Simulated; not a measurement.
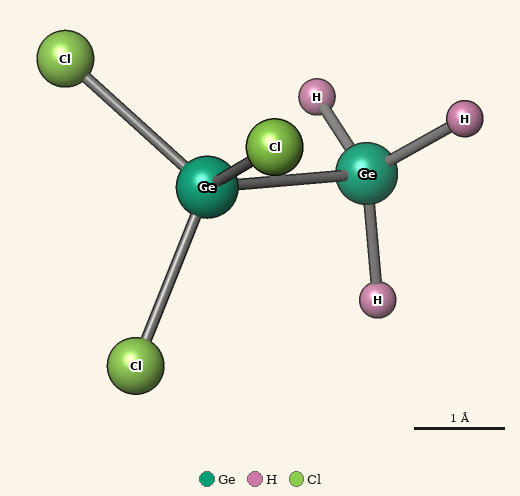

Fig. 1: The input geometry (ball-and-stick view, seen at a tilt). Sticks mark near contacts.

**Ge$_{2}$H$_{3}$Cl$_{3}$: molecular dynamics (part 1 of 2)**

The run: molecular dynamics of Ge$_{2}$H$_{3}$Cl$_{3}$. Method and program: RKS PBE0-D4/def2-SVP.

One setting was made poor on purpose. It belongs to a series of runs on one base structure; here: dynamics from the last frame of an earlier run.

**Input**
```yaml
crystal:
  periodic: [false, false, false]
  atoms:
    - { symbol: Ge, position_ang: [0.009319, 0.026348, 0.022098] }
    - { symbol: Ge, position_ang: [0.005206, -0.003114, 2.501573] }
    - { symbol: H, position_ang: [-0.649961, 1.192152, 2.845935] }
    - { symbol: H, position_ang: [-0.806146, -1.280772, 2.699406] }
    - { symbol: H, position_ang: [1.449501, -0.01666, 2.801573] }
    - { symbol: Cl, position_ang: [2.003364, 0.170196, -0.770699] }
    - { symbol: Cl, position_ang: [-1.246834, 1.573912, -0.793619] }
    - { symbol: Cl, position_ang: [-0.783236, -1.788714, -0.797488] }
basis:
  gaussian: { orbitals: def2-SVP }
hamiltonian:
  xc: pbe0
  dispersion: d4
md:
  timestep: 4.0
  n_steps: 40
  ensemble: nvt_langevin
  temperature: 3000.0
  initial_velocities: maxwell_boltzmann
  seed: 539978
  friction: 0.02
```

Hardware: 4 threads of Arm Neoverse N1, 98 GiB of memory available, shared host.

Command:
```bash
dft run input.yaml --threads 4 --pin off --max-ram 5120MiB --backend cpu --events-out ev --progress --plain --runs-dir out
```

**Log**
```
Engine: dft, aarch64-unknown-linux-gnu
Functional definition: PBE0
  parameter a = 0.25
  parameter kappa = 0.804
  parameter beta = 0.06672455060314922
  exchange = (1 - a)*pbe_x(kappa = kappa, mu = beta*pi^2/3) + a*exact_x
  correlation = pbe_c(beta = beta)
1349 factors; integrals over basis functions are off by at most 3.4e-4 eV
mean field evaluation 1: about -150603.2223 eV, gradient 2.5e1 eV
mean field evaluation 2: about -150602.5570 eV, gradient 3.1e1 eV
mean field evaluation 4: about -150604.2877 eV, gradient 6.9e-1 eV
mean field evaluation 8: about -150604.3023 eV, gradient 1.1e-2 eV
mean field -150604.30231905 eV, -5534.6060269623 hartree, gradient 2.4e-5 eV, S^2 0.000000; 0 other end points of the search recorded, 0 dependent functions left out
the calculation of the forces begins
reference -150604.30234593 eV, -5534.6060279504 hartree; 59, 59 occupied and 74, 74 virtual orbitals, 1349 factors
md step     0: t =     0.00 fs  T =  2625.0 K  F+E_penalty+E_count = -150604.57076931 eV  E_kin = 2.714460 eV  (25 SCF iters)
these checks for a lower state are left out or cut short: starts, cluster_reference, orbital_swaps, neighbouring_geometries, increment
1349 factors; integrals over basis functions are off by at most 3.8e-4 eV
mean field evaluation 16: about -150603.4008 eV, gradient 6.4e-1 eV
mean field -150603.41770542 eV, -5534.5735180112 hartree, gradient 7.7e-5 eV, S^2 0.000000; 0 other end points of the search recorded, 0 dependent functions left out
[... from here on the field's lines of each further geometry are left out, up to the last ...]
md step     1: t =     4.00 fs  T =  2954.4 K  F+E_penalty+E_count = -150603.68665483 eV  E_kin = 3.055117 eV  (29 SCF iters, 15 dispersion substeps)
md step     2: t =     8.00 fs  T =  2832.4 K  F+E_penalty+E_count = -150602.18935927 eV  E_kin = 2.928898 eV  (34 SCF iters, 15 dispersion substeps)
md step     3: t =    12.00 fs  T =  1768.6 K  F+E_penalty+E_count = -150600.96645529 eV  E_kin = 1.828835 eV  (30 SCF iters, 15 dispersion substeps)
md step     4: t =    16.00 fs  T =  2310.7 K  F+E_penalty+E_count = -150600.89491413 eV  E_kin = 2.389421 eV  (34 SCF iters, 15 dispersion substeps)
md step     5: t =    20.00 fs  T =  3128.1 K  F+E_penalty+E_count = -150602.31083548 eV  E_kin = 3.234740 eV  (34 SCF iters, 15 dispersion substeps)
md step     6: t =    24.00 fs  T = 26744.7 K  F+E_penalty+E_count = -150594.01023673 eV  E_kin = 27.656192 eV  (33 SCF iters, 15 dispersion substeps)
md step     7: t =    28.00 fs  T = 108254.8 K  F+E_penalty+E_count = -150596.26974829 eV  E_kin = 111.944087 eV  (41 SCF iters, 53 dispersion substeps)
md step     8: t =    32.00 fs  T = 96135.7 K  F+E_penalty+E_count = -150595.73779283 eV  E_kin = 99.411975 eV  (33 SCF iters, 89 dispersion substeps)
md step     9: t =    36.00 fs  T = 84124.4 K  F+E_penalty+E_count = -150596.05400939 eV  E_kin = 86.991395 eV  (34 SCF iters, 89 dispersion substeps)
md step    10: t =    40.00 fs  T = 73993.6 K  F+E_penalty+E_count = -150596.84107932 eV  E_kin = 76.515327 eV  (32 SCF iters, 89 dispersion substeps)
md step    11: t =    44.00 fs  T = 61217.7 K  F+E_penalty+E_count = -150597.08679286 eV  E_kin = 63.304000 eV  (37 SCF iters, 89 dispersion substeps)
md step    12: t =    48.00 fs  T = 49185.3 K  F+E_penalty+E_count = -150596.75314868 eV  E_kin = 50.861498 eV  (38 SCF iters, 89 dispersion substeps)
md step    13: t =    52.00 fs  T = 44474.3 K  F+E_penalty+E_count = -150596.71729966 eV  E_kin = 45.990018 eV  (40 SCF iters, 89 dispersion substeps)
md step    14: t =    56.00 fs  T = 39294.6 K  F+E_penalty+E_count = -150597.41995340 eV  E_kin = 40.633809 eV  (49 SCF iters, 89 dispersion substeps)
md step    15: t =    60.00 fs  T = 34827.5 K  F+E_penalty+E_count = -150595.37503634 eV  E_kin = 36.014415 eV  (40 SCF iters, 89 dispersion substeps)
md step    16: t =    64.00 fs  T = 38496.5 K  F+E_penalty+E_count = -150594.37520640 eV  E_kin = 39.808487 eV  (48 SCF iters, 89 dispersion substeps)
md step    17: t =    68.00 fs  T = 32817.2 K  F+E_penalty+E_count = -150594.19617254 eV  E_kin = 33.935631 eV  (45 SCF iters, 89 dispersion substeps)
md step    18: t =    72.00 fs  T = 29094.4 K  F+E_penalty+E_count = -150593.38777474 eV  E_kin = 30.085887 eV  (35 SCF iters, 89 dispersion substeps)
md step    19: t =    76.00 fs  T = 25452.8 K  F+E_penalty+E_count = -150593.05467931 eV  E_kin = 26.320249 eV  (42 SCF iters, 89 dispersion substeps)
md step    20: t =    80.00 fs  T = 20734.7 K  F+E_penalty+E_count = -150592.22227392 eV  E_kin = 21.441369 eV  (38 SCF iters, 89 dispersion substeps)
md step    21: t =    84.00 fs  T = 16703.5 K  F+E_penalty+E_count = -150592.45893191 eV  E_kin = 17.272743 eV  (38 SCF iters, 89 dispersion substeps)
md step    22: t =    88.00 fs  T = 17577.9 K  F+E_penalty+E_count = -150593.27609508 eV  E_kin = 18.176960 eV  (37 SCF iters, 89 dispersion substeps)
md step    23: t =    92.00 fs  T = 14673.3 K  F+E_penalty+E_count = -150592.57832081 eV  E_kin = 15.173417 eV  (41 SCF iters, 89 dispersion substeps)
md step    24: t =    96.00 fs  T = 14131.8 K  F+E_penalty+E_count = -150592.64013596 eV  E_kin = 14.613371 eV  (43 SCF iters, 89 dispersion substeps)
md step    25: t =   100.00 fs  T = 11961.3 K  F+E_penalty+E_count = -150591.76564410 eV  E_kin = 12.368939 eV  (39 SCF iters, 89 dispersion substeps)
md step    26: t =   104.00 fs  T = 10461.6 K  F+E_penalty+E_count = -150591.70081472 eV  E_kin = 10.818158 eV  (39 SCF iters, 89 dispersion substeps)
md step    27: t =   108.00 fs  T =  9513.2 K  F+E_penalty+E_count = -150592.21478345 eV  E_kin = 9.837370 eV  (40 SCF iters, 89 dispersion substeps)
md step    28: t =   112.00 fs  T = 10437.8 K  F+E_penalty+E_count = -150593.28318286 eV  E_kin = 10.793559 eV  (37 SCF iters, 89 dispersion substeps)
md step    29: t =   116.00 fs  T =  8496.6 K  F+E_penalty+E_count = -150592.46341824 eV  E_kin = 8.786140 eV  (41 SCF iters, 89 dispersion substeps)
md step    30: t =   120.00 fs  T =  8737.2 K  F+E_penalty+E_count = -150592.47795894 eV  E_kin = 9.035006 eV  (43 SCF iters, 89 dispersion substeps)
md step    31: t =   124.00 fs  T =  6813.7 K  F+E_penalty+E_count = -150590.97959043 eV  E_kin = 7.045906 eV  (41 SCF iters, 89 dispersion substeps)
md step    32: t =   128.00 fs  T =  5800.6 K  F+E_penalty+E_count = -150590.75289052 eV  E_kin = 5.998324 eV  (114 SCF iters, 89 dispersion substeps)
md step    33: t =   132.00 fs  T =  5500.2 K  F+E_penalty+E_count = -150591.08136647 eV  E_kin = 5.687693 eV  (122 SCF iters, 89 dispersion substeps)
md step    34: t =   136.00 fs  T =  5452.6 K  F+E_penalty+E_count = -150591.78225083 eV  E_kin = 5.638379 eV  (38 SCF iters, 89 dispersion substeps)
md step    35: t =   140.00 fs  T =  5973.4 K  F+E_penalty+E_count = -150593.11110260 eV  E_kin = 6.176931 eV  (35 SCF iters, 89 dispersion substeps)
md step    36: t =   144.00 fs  T =  3971.6 K  F+E_penalty+E_count = -150592.51422583 eV  E_kin = 4.106953 eV  (54 SCF iters, 89 dispersion substeps)
md step    37: t =   148.00 fs  T =  4475.8 K  F+E_penalty+E_count = -150592.86825622 eV  E_kin = 4.628377 eV  (40 SCF iters, 89 dispersion substeps)
md step    38: t =   152.00 fs  T =  3143.1 K  F+E_penalty+E_count = -150591.71685084 eV  E_kin = 3.250241 eV  (37 SCF iters, 89 dispersion substeps)
md step    39: t =   156.00 fs  T =  4027.7 K  F+E_penalty+E_count = -150591.89066548 eV  E_kin = 4.164955 eV  (37 SCF iters, 89 dispersion substeps)
the calculation of the forces begins
reference -150592.55126191 eV, -5534.1741835778 hartree; 59, 59 occupied and 74, 74 virtual orbitals, 1333 factors
1333 factors; integrals over basis functions are off by at most 3.7e-4 eV
mean field evaluation 384: about -150581.7203 eV, gradient 9.9e0 eV
mean field -150592.55120400 eV, -5534.1741814497 hartree, gradient 9.3e-6 eV, S^2 0.000000; 1 other end points of the search recorded, 0 dependent functions left out
the calculation of the forces begins
reference -150592.55126191 eV, -5534.1741835778 hartree; 59, 59 occupied and 74, 74 virtual orbitals, 1333 factors
md step    40: t =   160.00 fs  T =  3939.2 K  F+E_penalty+E_count = -150592.81461211 eV  E_kin = 4.073480 eV  (57 SCF iters, 89 dispersion substeps)
```

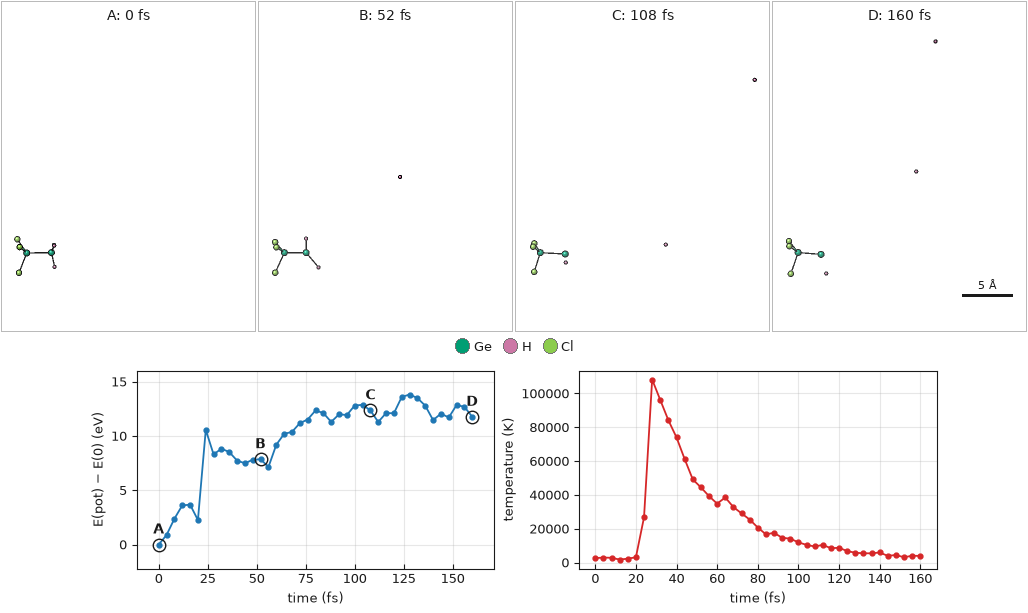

Fig. 2: Frames of the molecular dynamics (ball-and-stick, seen on its broad side) above the curves, on which the letters mark them. The trajectory kept here has 41 frames over 160 fs. The temperature starts at 2625 K, ranges from 1769 to 108255 K and averages 9168 K over the second half. The potential energy ends 11.756 eV above its first value. After an unweighted best fit of the last frame on the first, the root-mean-square displacement is 24.26 Å, and H4 has moved furthest (61.73 Å).

```
Total energy: -150592.81467002 eV, -5534.1838636471 hartree
Atom 0 at    -0.220585     0.592246    -0.532974 Å, force     2.143544    -3.550466    -2.036276 eV/Å
Atom 1 at     0.325612     1.360612     1.619432 Å, force     2.761326    -0.237104     2.142366 eV/Å
Atom 2 at     2.384137     0.459637     1.888344 Å, force    -2.567224     0.882269    -0.508064 eV/Å
Atom 3 at   -12.657670   -70.038892    24.206426 Å, force     0.000078     0.000544    -0.000098 eV/Å
Atom 4 at    -4.741915   -14.686618    14.202387 Å, force    -0.000077    -0.000543     0.000097 eV/Å
Atom 5 at     1.690167     1.152868    -1.699845 Å, force    -1.206785    -0.347463     0.769276 eV/Å
Atom 6 at    -1.627387     1.819940    -1.362870 Å, force    -1.677053     1.265799    -0.877105 eV/Å
Atom 7 at    -0.829777    -1.628979    -1.059067 Å, force     0.546192     1.986965     0.509804 eV/Å
Dipole moment:    -0.275087     0.350257     0.649465 e Å
```

**Trajectory as extended XYZ (Å, eV, eV/Å), 41 frames, from step=0 to step=40**
```
8
Properties=species:S:1:pos:R:3:forces:R:3 step=0 time_fs=0.0 energy=-150604.57077 temperature=2625.0
Ge    0.0093    0.0263    0.0221   -0.0489   0.0035   0.4981
Ge    0.0052   -0.0031    2.5016    0.2718  -2.1773  -2.1076
H    -0.6500    1.1922    2.8459   -1.3724   2.3908   0.9515
H    -0.8061   -1.2808    2.6994    0.0847  -0.0572   0.3800
H     1.4495   -0.0167    2.8016    0.9945  -0.1850   0.5103
Cl    2.0034    0.1702   -0.7707    0.0865   0.1543  -0.1021
Cl   -1.2468    1.5739   -0.7936    0.0820   0.1444  -0.0610
Cl   -0.7832   -1.7887   -0.7975   -0.0982  -0.2734  -0.0692
8
Properties=species:S:1:pos:R:3:forces:R:3 step=1 time_fs=4.0 energy=-150603.68665 temperature=2954.4
Ge    0.0018    0.0570    0.0366    0.0656  -1.1757   0.5632
Ge   -0.0073   -0.0074    2.4808    0.9847   6.4343  -1.2692
H    -0.7604    1.3982    3.1614    1.0622  -2.0515  -0.8702
H    -0.2732   -1.2359    2.9005   -2.3006  -5.2727   1.8626
H     1.4863   -0.2207    2.7526    0.4571   0.8351   0.0816
Cl    1.9679    0.1691   -0.7742    0.3892   0.2591  -0.0677
Cl   -1.2357    1.5204   -0.7847   -0.6066   1.0570  -0.4690
Cl   -0.7389   -1.7815   -0.8311   -0.0516  -0.0857   0.1687
8
Properties=species:S:1:pos:R:3:forces:R:3 step=2 time_fs=8.0 energy=-150602.18936 temperature=2832.4
Ge   -0.0051    0.0804    0.0483    0.2588  -2.6239   0.4357
Ge   -0.0170    0.0098    2.4452    1.4622  -2.1599   2.7515
H    -0.7025    1.2839    3.3216    0.7595  -1.5512  -1.0399
H    -0.1745   -2.0379    3.2909   -0.4032   2.7525  -1.2282
H     1.6038   -0.3033    2.7203   -1.4584   0.9797  -0.2018
Cl    1.9190    0.1718   -0.7887    0.9622   0.3720  -0.1132
Cl   -1.2193    1.4713   -0.7780   -1.5368   2.1673  -0.9910
Cl   -0.7023   -1.7710   -0.8670   -0.0444   0.0635   0.3870
8
Properties=species:S:1:pos:R:3:forces:R:3 step=3 time_fs=12.0 energy=-150600.96645 temperature=1768.6
Ge   -0.0072    0.0952    0.0598    0.2269  -3.4950   0.5580
Ge   -0.0352    0.0216    2.4104    2.6197  -5.8429  -0.8163
H    -0.4825    0.9327    3.3101   -1.8669   3.1038   2.7038
H    -0.2023   -2.2843    3.4452   -0.2134   2.3298  -1.1895
H     1.4692   -0.2540    2.6633   -0.0482   0.3583  -0.0299
Cl    1.8684    0.1810   -0.8093    1.7047   0.4825  -0.2863
Cl   -1.2048    1.4386   -0.7799   -2.2989   2.9574  -1.4721
Cl   -0.6519   -1.7702   -0.8940   -0.1239   0.1061   0.5323
8
Properties=species:S:1:pos:R:3:forces:R:3 step=4 time_fs=16.0 energy=-150600.89491 temperature=2310.7
Ge   -0.0081    0.0966    0.0791    0.0058  -3.6282  -0.0532
Ge   -0.0489    0.0123    2.3702   -3.0592  -1.4984   4.8482
H    -0.4872    1.0189    3.7438    0.2292  -1.0785  -2.3077
H    -0.2468   -2.0804    3.3772   -0.1370   2.4942  -1.4731
H     1.3211   -0.1777    2.5267    3.7032  -0.1790   0.5188
Cl    1.8270    0.1986   -0.8313    2.2618   0.5808  -0.3671
Cl   -1.1908    1.4086   -0.7897   -2.7431   3.3521  -1.7810
Cl   -0.5896   -1.7735   -0.9065   -0.2607  -0.0429   0.6150
8
Properties=species:S:1:pos:R:3:forces:R:3 step=5 time_fs=20.0 energy=-150602.31084 temperature=3128.1
Ge   -0.0049    0.0917    0.0977    0.2707  -3.6837  -0.1219
Ge   -0.0690    0.0033    2.3426    2.6660  -1.8314   5.9392
H    -0.3518    0.9736    3.7733    0.0436  -0.7929  -2.3756
H    -0.2696   -1.5607    3.0672   -0.1777   1.8284  -1.2879
H     1.6880   -0.1380    2.4112   -1.9807   0.3799  -0.0434
Cl    1.7914    0.2210   -0.8411    2.8676   0.7008  -0.6257
Cl   -1.1712    1.3729   -0.8033   -3.2395   3.7661  -2.0996
Cl   -0.5298   -1.7732   -0.9055   -0.4500  -0.3672   0.6150
8
Properties=species:S:1:pos:R:3:forces:R:3 step=6 time_fs=24.0 energy=-150594.01024 temperature=26744.7
Ge    0.0062    0.0847    0.1149    0.3642  -3.5239   0.1646
Ge   -0.0871    0.0031    2.3232    8.2664  38.6123 -12.6611
H    -0.1363    0.8524    3.3882   -0.8501   3.4075   2.6919
H    -0.1815   -0.8960    2.5955   -5.2284 -42.9554  12.8875
H     1.6683   -0.0260    2.3234   -1.8186   0.0221  -0.0527
Cl    1.7677    0.2591   -0.8343    3.6289   0.7666  -1.0519
Cl   -1.1435    1.3376   -0.8124   -3.8473   4.2250  -2.6112
Cl   -0.4798   -1.7825   -0.9003   -0.5151  -0.5540   0.6329
8
Properties=species:S:1:pos:R:3:forces:R:3 step=7 time_fs=28.0 energy=-150596.26975 temperature=108254.8
Ge    0.0107    0.0660    0.1285    0.3556  -4.3683  -1.3555
Ge   -0.0961    0.0782    2.2620   -0.1911   0.3012   5.3581
H    -0.0694    1.1751    3.4184   -0.8651  -0.2542  -0.7300
H    -0.7943   -6.6725    4.1012    0.0045   0.0483  -0.0124
H     1.3901    0.1593    2.2111    1.6462  -0.5732   0.2344
Cl    1.7565    0.3084   -0.8246    3.9847   0.7556  -1.0495
Cl   -1.1081    1.3038   -0.8223   -4.4677   4.7346  -3.0377
Cl   -0.4354   -1.7971   -0.8971   -0.4670  -0.6440   0.5927
8
Properties=species:S:1:pos:R:3:forces:R:3 step=8 time_fs=32.0 energy=-150595.73779 temperature=96135.7
Ge    0.0089    0.0315    0.1271    0.5075  -4.1089  -2.8877
Ge   -0.1099    0.1406    2.2059    1.1215   1.5203   7.5821
H    -0.1799    1.4049    3.3766   -0.5103  -1.3066  -1.5960
H    -1.4846  -12.0341    5.5765    0.0012   0.0110  -0.0030
H     1.4718    0.3001    2.0684   -0.1618  -0.4426   0.5137
Cl    1.7520    0.3502   -0.8195    3.9842   0.7453  -1.0463
Cl   -1.0859    1.2898   -0.8423   -4.4055   4.5986  -2.9668
Cl   -0.3934   -1.8054   -0.9033   -0.5368  -1.0171   0.4041
8
Properties=species:S:1:pos:R:3:forces:R:3 step=9 time_fs=36.0 energy=-150596.05401 temperature=84124.4
Ge    0.0068   -0.0037    0.1140    0.4775  -3.0747  -4.0077
Ge   -0.1169    0.2049    2.1661    2.0391   1.3698   7.3042
H    -0.4216    1.4771    3.1117   -0.2129  -0.8086  -0.8990
H    -2.2834  -17.0416    6.9691    0.0007   0.0054  -0.0015
H     1.5783    0.3554    2.0608   -1.4863  -0.3538   0.6523
Cl    1.7629    0.3972   -0.8230    3.4609   0.6327  -0.7873
Cl   -1.0827    1.3046   -0.8672   -3.6775   3.7154  -2.3177
Cl   -0.3673   -1.8099   -0.8985   -0.6014  -1.4863   0.0568
8
Properties=species:S:1:pos:R:3:forces:R:3 step=10 time_fs=40.0 energy=-150596.84108 temperature=73993.6
Ge   -0.0048   -0.0296    0.0897    0.5375  -1.5002  -4.3349
Ge   -0.1146    0.2762    2.1427    1.4120  -0.3023   5.4855
H    -0.7807    1.4550    2.7151   -0.6214   0.9575   0.4202
H    -3.1121  -21.6949    8.2164    0.0004   0.0034  -0.0009
H     1.4588    0.3417    2.2327   -0.4275   0.0421   0.6696
Cl    1.7862    0.4552   -0.8369    2.4566   0.3716  -0.2714
Cl   -1.0982    1.3473   -0.8972   -2.6950   2.5063  -1.5040
Cl   -0.3597   -1.8154   -0.8743   -0.6627  -2.0784  -0.4642
8
Properties=species:S:1:pos:R:3:forces:R:3 step=11 time_fs=44.0 energy=-150597.08679 temperature=61217.7
Ge   -0.0215   -0.0501    0.0532    1.1159   0.5791  -3.8046
Ge   -0.1109    0.3419    2.1336   -3.2311   1.7674   4.5187
H    -1.3258    1.5245    2.4670    1.8566  -1.4118  -0.2333
H    -3.9088  -25.9660    9.3146    0.0003   0.0024  -0.0006
H     1.2893    0.3468    2.5267    1.4818   0.4069   1.0224
Cl    1.8243    0.5160   -0.8571    1.2658   0.0014   0.1474
Cl   -1.1254    1.4064   -0.9251   -1.7557   1.2867  -0.7515
Cl   -0.3671   -1.8273   -0.8490   -0.7336  -2.6321  -0.8985
8
Properties=species:S:1:pos:R:3:forces:R:3 step=12 time_fs=48.0 energy=-150596.75315 temperature=49185.3
Ge   -0.0339   -0.0686    0.0148    1.9816   2.6248  -2.8648
Ge   -0.1236    0.4032    2.1388   -0.3112   1.2513   4.6634
H    -1.6373    1.3693    2.3010    2.3979  -1.0989   0.1476
H    -4.6805  -29.7792   10.3312    0.0003   0.0018  -0.0005
H     1.4375    0.3562    3.0482   -2.4074   0.3933  -1.2004
Cl    1.8782    0.5783   -0.8797    0.0703  -0.4230   0.4893
Cl   -1.1590    1.4697   -0.9488   -0.9517   0.2090  -0.1088
Cl   -0.3913   -1.8401   -0.8393   -0.7798  -2.9583  -1.1259
```

Timing: the PBE0-D4/def2-SVP dynamics run behind this (8 atoms in its input) took 4.2 min of wall time on 4 threads of Arm Neoverse N1. The machine was shared, and the program was a development build.
